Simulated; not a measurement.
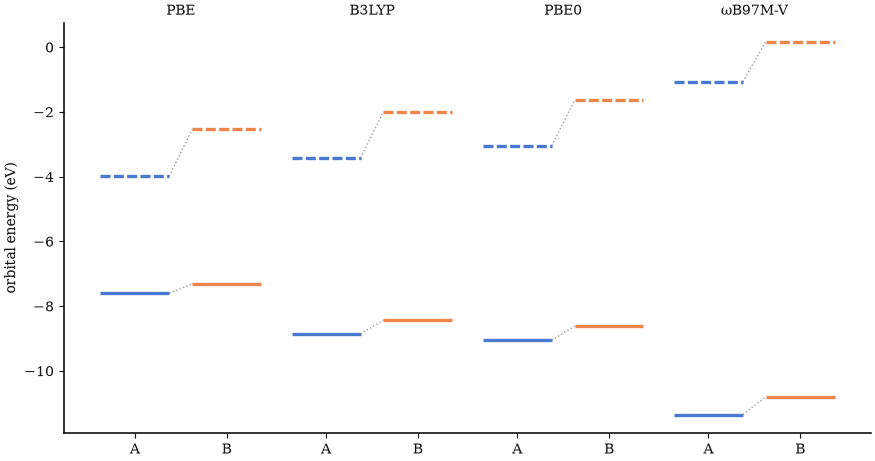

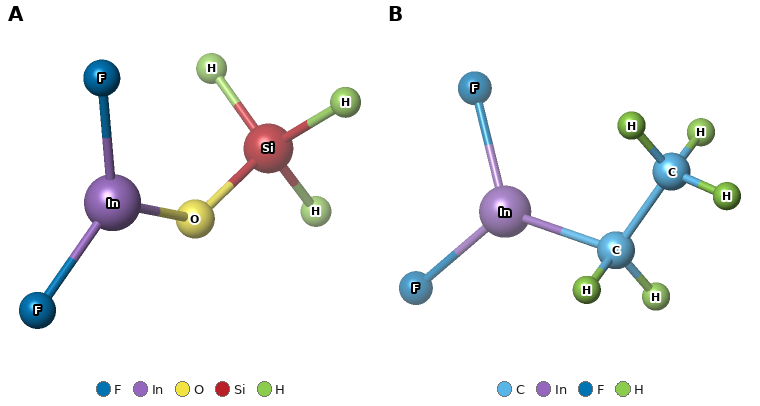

One change: A, InSiH₃OF₂ (SMILES [F][In]([F])[O][SiH3]), becomes B, C₂H₅F₂In (SMILES C[CH2][In]([F])[F]). SiH₃O (bound through O) on In is replaced by C₂H₅. HOMO (solid) and LUMO (dashed) computed in def2-TZVPP at PBE0-D4/def2-TZVP geometries, both minima by their frequencies, gas phase. Empty levels above zero depend strongly on the basis.

### What does the change do to HOMO and LUMO?

PBE: the HOMO rises by 0.29 eV, the LUMO rises by 1.46 eV, and the separation goes from 3.62 to 4.78 eV. B3LYP: the HOMO rises by 0.42 eV, the LUMO rises by 1.43 eV, and the separation goes from 5.44 to 6.44 eV. PBE0: the HOMO rises by 0.43 eV, the LUMO rises by 1.41 eV, and the separation goes from 6.01 to 6.98 eV. ωB97M-V: the HOMO rises by 0.55 eV, the LUMO rises by 1.24 eV, and the separation goes from 10.28 to 10.97 eV.

### Do the functionals agree on the effect?

They agree on the direction for both levels; the HOMO shift lies between 0.29 and 0.55 eV and the LUMO shift between 1.24 and 1.46 eV, while the separations themselves differ by up to 6.7 eV between functionals.

Note: core potentials past krypton; spin-orbit coupling is left out, and with In it can shift these values; one conformer of each flexible molecule.
